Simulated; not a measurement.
# Infrared spectrum of BeH₂ from first principles

BeH₂ (space group P3̄m1, No. 164); a = 2.289 Å and c = 3.917 Å. Zone-centre modes computed with LDA by linear response (a plane-wave cutoff of 420 eV and 12 × 12 × 8 k-points), at the computed lattice constants. Each line is drawn with a width of 8 cm⁻¹, chosen for the plot; the lines are those of transverse modes, and the longitudinal ones of polar modes lie higher.

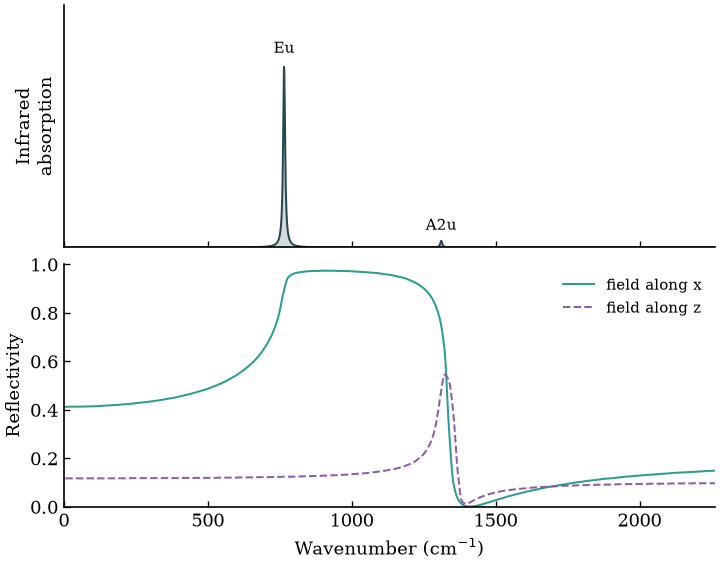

Of the 9 modes at the zone centre three are acoustic. The other 6 lie at four frequencies. In the infrared spectrum the Eu mode at 765.1 cm⁻¹ stands out. With the field along x more than 80 % of the light is reflected from about 750 to 1300 cm⁻¹: the reststrahlen band. The reflectivity treats each mode as an oscillator whose damping is assumed to be 2 % of its frequency.

| frequency (cm⁻¹) | modes | symmetry | infrared (strongest = 100) |
| --- | --- | --- | --- |
| 765.1 | 2 | Eu | 100 |
| 1306.7 | 2 | Eg | 0 |
| 1311.1 | 1 | A2u | 3.6 |
| 1382.7 | 1 | A1g | 0 |

This is a hypothetical crystal: its structure was drawn up for calculations, not measured.

Measured cost: 7.3 s on 8 threads of Arm Neoverse V1, shared host (DFPT phonons, LDA, BeH2, 3 atoms, k-mesh 12×12×8, cutoff 420 eV).
